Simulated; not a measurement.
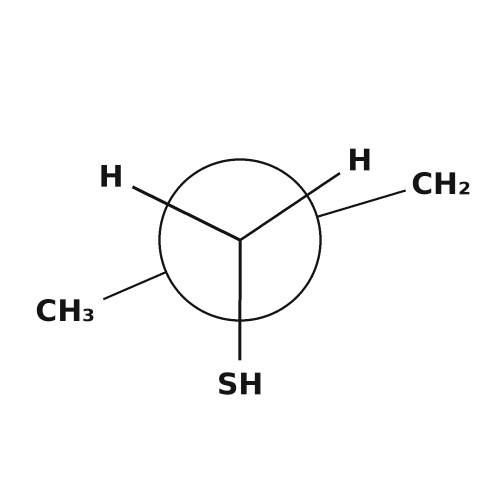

A Newman projection along the C–C bond, carbon in front; angles are drawn as computed, but eclipsed bonds slightly apart. Computed geometry: PBE0-D4/def2-TZVP optimisation. No frequency run is at hand to confirm it as a minimum.

Q: Which molecule is it?

A: C4H8S, C=C(C)CS

Q: What is the torsion angle from the front SH to the back CH3? The sign is positive where the front bond must turn clockwise to cover the back bond.

A: 67°, synclinal (gauche).

Timing: the PBE0-D4/def2-TZVP relaxation behind this (13 atoms in its input) took 23 s of wall time on 4 threads of Arm Neoverse V2. The host was shared with other jobs. The program was a development build.
